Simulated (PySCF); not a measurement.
## Electronic structure of C₇H₉N in real space

```csv
atom,x (Å),y (Å),z (Å)
C,-1.0910,2.7435,1.6235
C,-1.0473,1.7914,0.9006
C,-0.9418,0.6151,0.0449
C,0.4764,0.3730,-0.2390
C,1.6311,0.0891,-0.3939
C,3.0292,-0.2080,-0.6191
N,-1.6101,-0.5173,0.6827
C,-1.6862,-1.6917,-0.1591
H,-1.1489,3.5871,2.2444
H,-1.4702,0.8162,-0.8998
H,3.1725,-1.2843,-0.7157
H,3.6259,0.1546,0.2178
H,3.3707,0.2771,-1.5333
H,-1.1399,-0.7369,1.5563
H,-2.1748,-2.4881,0.3999
H,-2.2961,-1.4561,-1.0333
H,-0.7065,-2.0528,-0.5070
```

Geometry: GFN2-xTB.

All numbers below come from PySCF 2.14.0, PBE0/pcSseg-1, SCF density, gas phase, non-relativistic.

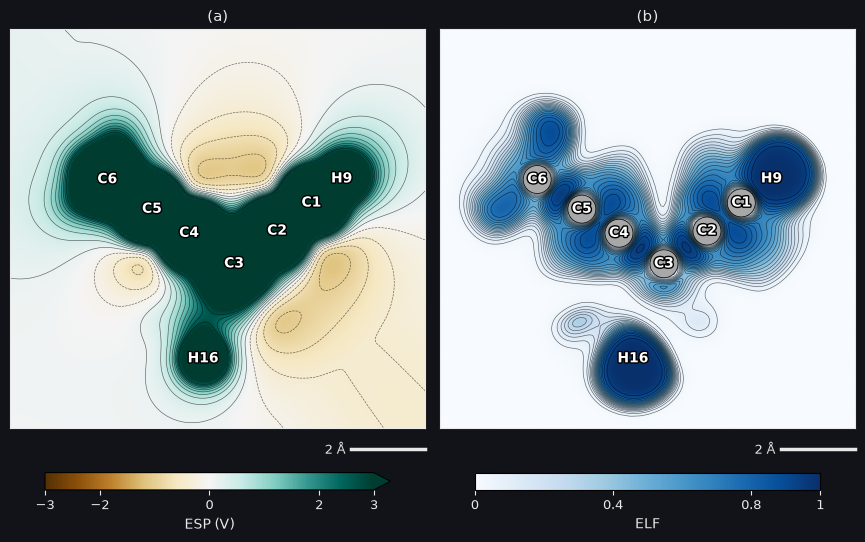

Figure 1. (a) molecular electrostatic potential; (b) electron localisation function on the plane of atoms C2, C3 and C4. Grey discs cover the atomic cores in the ELF map.

### Read the bonding off the picture.

The section cuts through C and H sites. C–C (1.20 Å): the ELF peaks at about 0.85 between the atoms (a multiple bond). C–H (1.05 Å): the ELF climbs to about 1 towards the hydrogen, as it does in any bond to H; a covalent bond by its length. In this plane, outside the dense part of the molecule, the potential is most negative (−1.2 V) near C2.

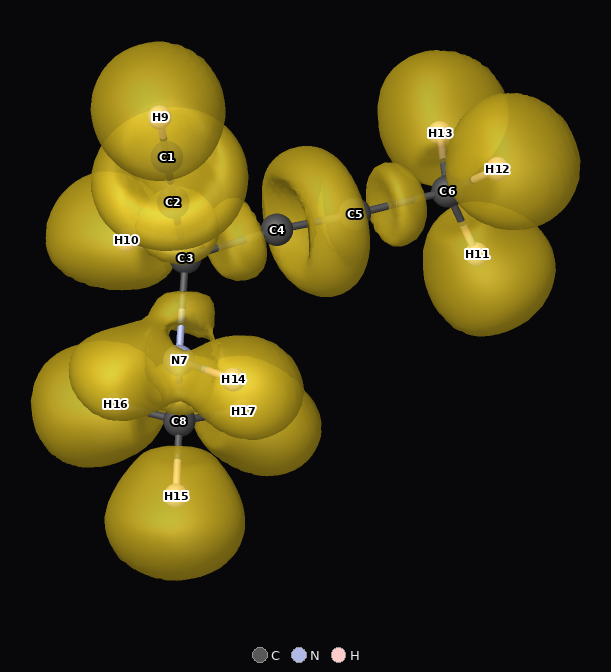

Figure 2. Isosurface of the electron localisation function at 0.75 (yellow), seen at an oblique angle. Only the valence region is drawn (cores and ρ < 0.01 e/Å³ removed).

### What do the ELF domains correspond to?

The surface consists of five regions between bonded C–C atoms (shared pairs), eight regions around hydrogen nuclei and one joined region spread over several atoms (H, N), in which their bonds and any lone pairs are merged. Along the contacts the grid gives the following. C–N (1.45 Å): the ELF peaks at about 0.95 between the atoms: a shared electron pair.

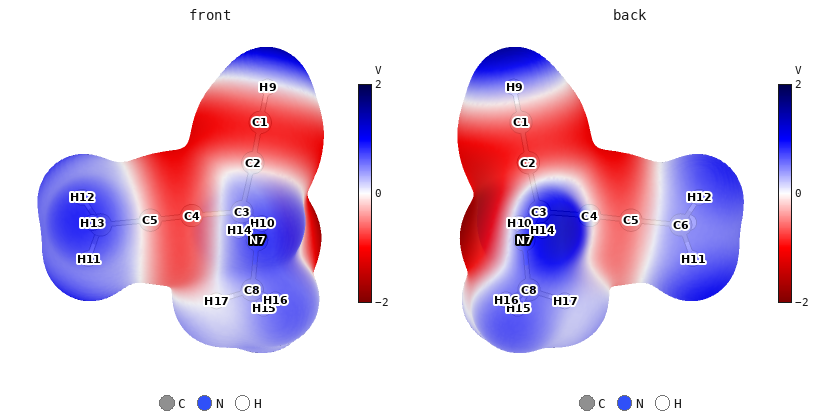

Figure 3. The molecular electrostatic potential painted on the density surface at 0.002 e/bohr³, seen from the front and from behind; the colour scale runs from red (negative) to blue (positive).

### Where is the surface potential most negative and most positive?

The most negative region (about −1.8 V) lies over N7, the most positive (about +1.4 V) over H9. N7 is a likely acceptor of a hydrogen bond.

### What dipole moment does the calculation give?

Its dipole moment is 1.93 D.

Time and hardware: the PBE0/pcSseg-1 NMR shielding run behind this (17 atoms in its input) took 31 s of wall time on one thread of Arm Neoverse V2, with a peak memory of 0.82 GiB. The host was shared with other jobs.
